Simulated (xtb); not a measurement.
**Run report: C3H9ClSn, geometry relaxation (part 1 of 3)**

System: C3H9ClSn.
Method: GFN2-xTB (xtb 6.7.1 later snapshot).

The geometry comes from this level: GFN2-xTB.

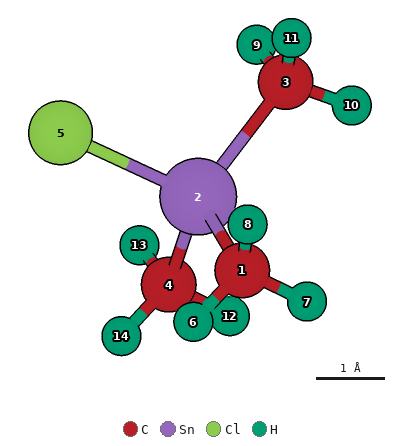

*The input geometry (ball-and-stick view, seen at an oblique angle; atoms are numbered from 1 in the order of the input). Sticks mark near contacts.*

Bond lengths as drawn: Cl–Sn 2.33 Å, C–H 1.08 Å and C–Sn 2.20 to 2.21 Å.

## Summary

```json
{"quantity": "outcome", "value": "converged"}
{"quantity": "electrons treated", "value": "32"}
{"quantity": "total energy", "value": "−17.647968 hartree"}
{"quantity": "dispersion energy", "value": "−0.008665 hartree"}
{"quantity": "basis functions", "value": "41"}
{"quantity": "HOMO", "value": "−10.89 eV"}
{"quantity": "LUMO", "value": "−6.77 eV"}
{"quantity": "dipole moment", "value": "3.95 D"}
{"quantity": "hardware", "value": "1 thread of Arm Neoverse V2, 24 GiB of memory available, shared host"}
{"quantity": "peak memory", "value": "0.076 GiB"}
```

## Input (input.xyz)
```
14

C     -1.95646     0.85007    -0.09000
Sn     0.11327     0.13341    -0.34295
C      1.52253     1.00844     1.11036
C      0.26806    -2.05878    -0.51269
Cl     0.79390     0.95515    -2.41851
H     -2.57570     0.45239    -0.88619
H     -2.35152     0.52715     0.86601
H     -1.97595     1.93297    -0.13718
H      2.53253     0.69908     0.86618
H      1.28077     0.67846     2.11385
H      1.46529     2.09003     1.06582
H     -0.00996    -2.52694     0.42394
H      1.28677    -2.33276    -0.76190
H     -0.39353    -2.40867    -1.29675
```

Launch command:
```bash
xtb input.xyz --uhf 0 --opt vtight > xtb.out 2> xtb.err
```

## Log
```
* xtb version 6.7.1
   ID    Z sym.   atoms
    1    6 C      1, 3, 4
    2   50 Sn     2
    3   17 Cl     5
    4    1 H      6-14

           -------------------------------------------------
          |                Calculation Setup                |
           -------------------------------------------------

          program call               : xtb input.xyz --uhf 0 --opt vtight
          coordinate file            : input.xyz
          omp threads                :                     1

           -------------------------------------------------
          |                 G F N 2 - x T B                 |
           -------------------------------------------------

      * Hamiltonian:
        H0-scaling (s, p, d)           1.850000    2.230000    2.230000
        zeta-weighting                 0.500000
      * Dispersion:
        s8                             2.700000
        a1                             0.520000
        a2                             5.000000
        s9                             5.000000
      * Repulsion:
        kExp                           1.500000    1.000000
        rExp                           1.000000
      * Coulomb:
        alpha                          2.000000
        third order                    shell-resolved
        anisotropic                    true
        a3                             3.000000
        a5                             4.000000
        cn-shift                       1.200000
        cn-exp                         4.000000
        max-rad                        5.000000

          ...................................................
          :                      SETUP                      :
          :.................................................:
          :  # basis functions                  41          :
          :  # atomic orbitals                  39          :
          :  # shells                           21          :
          :  # electrons                        32          :
          :  max. iterations                   250          :
          :  Hamiltonian                  GFN2-xTB          :
          :  restarted?                      false          :
          :  GBSA solvation                  false          :
          :  PC potential                    false          :
          :  electronic temp.          300.0000000     K    :
          :  accuracy                    1.0000000          :
          :  -> integral cutoff          0.2500000E+02      :
          :  -> integral neglect         0.1000000E-07      :
          :  -> SCF convergence          0.1000000E-05 Eh   :
          :  -> wf. convergence          0.1000000E-03 e    :
          :  Broyden damping             0.4000000          :
          :  net charge                          0          :
          :  unpaired electrons                  0          :
          ...................................................

 iter      E             dE          RMSdq      gap      omega  full diag
   1    -17.2766965 -0.172767E+02  0.603E+00    4.78       0.0  T
   2    -16.7919114  0.484785E+00  0.880E+00    4.59       1.0  T
   3    -17.8016124 -0.100970E+01  0.315E+00    4.16       1.0  T
   4    -17.7666228  0.349896E-01  0.313E+00    4.12       1.0  T
   5    -17.8175927 -0.509699E-01  0.343E-01    4.10       1.0  T
   6    -17.8182759 -0.683160E-03  0.268E-01    4.11       1.0  T
   7    -17.8182381  0.377854E-04  0.770E-02    4.12       1.0  T
   8    -17.8183180 -0.799012E-04  0.535E-02    4.12       1.0  T
   9    -17.8183169  0.105235E-05  0.478E-02    4.12       1.0  T
  10    -17.8183327 -0.157711E-04  0.197E-02    4.12       1.4  T
  11    -17.8183349 -0.217514E-05  0.115E-02    4.12       2.3  T
  12    -17.8183367 -0.182659E-05  0.144E-03    4.12      18.5  T
  13    -17.8183367  0.367925E-08  0.159E-03    4.12      16.8  T
  14    -17.8183367 -0.190817E-07  0.578E-04    4.12      46.2  T
  15    -17.8183367 -0.152113E-08  0.170E-04    4.12     156.9  T

   *** convergence criteria satisfied after 15 iterations ***

         #    Occupation            Energy/Eh            Energy/eV
      -------------------------------------------------------------
         1        2.0000           -1.0267717             -27.9399
       ...           ...                  ...                  ...
        10        2.0000           -0.4827110             -13.1352
        11        2.0000           -0.4802124             -13.0672
        12        2.0000           -0.4284723             -11.6593
        13        2.0000           -0.4248955             -11.5620
        14        2.0000           -0.4246968             -11.5566
        15        2.0000           -0.4004398             -10.8965
        16        2.0000           -0.4003317             -10.8936 (HOMO)
        17                         -0.2489679              -6.7748 (LUMO)
        18                         -0.1016828              -2.7669
        19                         -0.0631147              -1.7174
        20                         -0.0622144              -1.6929
        21                          0.0150283               0.4089
       ...                                ...                  ...
        39                          0.7498121              20.4034
      -------------------------------------------------------------
                  HL-Gap            0.1513637 Eh            4.1188 eV
             Fermi-level           -0.3246498 Eh           -8.8342 eV

 SCC (total)                   0 d,  0 h,  0 min,  0.007 sec
 SCC setup                      ...        0 min,  0.000 sec (  0.928%)
 Dispersion                     ...        0 min,  0.000 sec (  0.857%)
 classical contributions        ...        0 min,  0.000 sec (  0.114%)
 integral evaluation            ...        0 min,  0.001 sec ( 11.182%)
 iterations                     ...        0 min,  0.004 sec ( 62.625%)
 molecular gradient             ...        0 min,  0.002 sec ( 23.291%)
 printout                       ...        0 min,  0.000 sec (  0.848%)

         :::::::::::::::::::::::::::::::::::::::::::::::::::::
         ::                     SUMMARY                     ::
         :::::::::::::::::::::::::::::::::::::::::::::::::::::
         :: total energy             -17.647965582873 Eh    ::
         :: gradient norm              0.000737963742 Eh/a0 ::
         :: HOMO-LUMO gap              4.118816795419 eV    ::
         ::.................................................::
         :: SCC energy               -17.818282412646 Eh    ::
         :: -> isotropic ES            0.010929947167 Eh    ::
         :: -> anisotropic ES          0.004574771061 Eh    ::
         :: -> anisotropic XC          0.009629652157 Eh    ::
         :: -> dispersion             -0.008664541917 Eh    ::
         :: repulsion energy           0.170316829773 Eh    ::
         :: add. restraining           0.000000000000 Eh    ::
         :: total charge              -0.000000000000 e     ::
         :::::::::::::::::::::::::::::::::::::::::::::::::::::

      -----------------------------------------------------------
     |                   =====================                   |
     |                        A N C O P T                        |
     |                   =====================                   |
     |               Approximate Normal Coordinate               |
     |                Rational Function Optimizer                |
      -----------------------------------------------------------

          ...................................................
          :                      SETUP                      :
          :.................................................:
          :   optimization level         verytight          :
          :   max. optcycles                   280          :
          :   ANC micro-cycles                  20          :
          :   degrees of freedom                36          :
          :.................................................:
          :   RF solver                   davidson          :
          :   write xtbopt.log                true          :
          :   linear?                        false          :
          :   energy convergence         0.1000000E-06 Eh   :
          :   grad. convergence          0.2000000E-03 Eh/α :
          :   maximum RF displ.          1.0000000          :
          :   Hlow (freq-cutoff)         0.1000000E-01      :
          :   Hmax (freq-cutoff)         5.0000000          :
          :   S6 in model hess.         20.0000000          :
          ...................................................

generating ANC from exact Hessian ...
Using Lindh-Hessian (1995)
 Shifting diagonal of input Hessian by    9.7718504664401941E-003
 Lowest  eigenvalues of input Hessian
    0.000000    0.000000    0.000000    0.000000    0.000000    0.000000
    0.010000    0.010003    0.010205    0.010650    0.010653    0.010929
    0.010930    0.011008    0.017724    0.017914    0.017959    0.018048
 Highest eigenvalues
    1.087136    1.087804    1.088992    1.091466    1.091703    1.092542

........................................................................
.............................. CYCLE    1 ..............................
........................................................................

 iter      E             dE          RMSdq      gap      omega  full diag
   1    -17.8183367 -0.178183E+02  0.928E-05    4.12       0.0  T
   2    -17.8183367  0.588400E-10  0.725E-05    4.12     368.4  T
   3    -17.8183367 -0.419007E-10  0.631E-05    4.12     423.9  T
     SCC iter.                  ...        0 min,  0.001 sec
     gradient                   ...        0 min,  0.002 sec
 * total energy  :   -17.6479656 Eh     change        0.4539658E-10 Eh
   gradient norm :     0.0007380 Eh/α   predicted     0.0000000E+00 (-100.00%)
   displ. norm   :     0.0265410 α      lambda       -0.8047939E-05
   maximum displ.:     0.0160922 α      in ANC's #10, #15, #1, ...

........................................................................
.............................. CYCLE    2 ..............................
........................................................................

 iter      E             dE          RMSdq      gap      omega  full diag
   1    -17.8183728 -0.178184E+02  0.986E-02    4.12       0.0  T
   2    -17.8183754 -0.255015E-05  0.522E-02    4.12       1.0  T
   3    -17.8183768 -0.144625E-05  0.515E-02    4.12       1.0  T
   4    -17.8183786 -0.177639E-05  0.249E-02    4.12       1.1  T
   5    -17.8183782  0.357689E-06  0.173E-02    4.12       1.5  T
   6    -17.8183788 -0.562588E-06  0.102E-02    4.12       2.6  T
   7    -17.8183792 -0.425281E-06  0.136E-03    4.12      19.7  T
   8    -17.8183792 -0.387457E-08  0.748E-04    4.12      35.7  T
   9    -17.8183792 -0.855309E-09  0.450E-04    4.12      59.4  T
     SCC iter.                  ...        0 min,  0.002 sec
     gradient                   ...        0 min,  0.002 sec
 * total energy  :   -17.6479564 Eh     change        0.9169927E-05 Eh
   gradient norm :     0.0017658 Eh/α   predicted    -0.4026300E-05 (-143.91%)
   displ. norm   :     0.0189766 α      lambda       -0.1513565E-04
   maximum displ.:     0.0098546 α      in ANC's #10, #13, #14, ...

........................................................................
.............................. CYCLE    3 ..............................
........................................................................
```

Time and hardware: the xtb run behind this (14 atoms in its input) took 0.07 s (wall time) on one thread of Arm Neoverse V2. The machine was shared, so the time is rough.
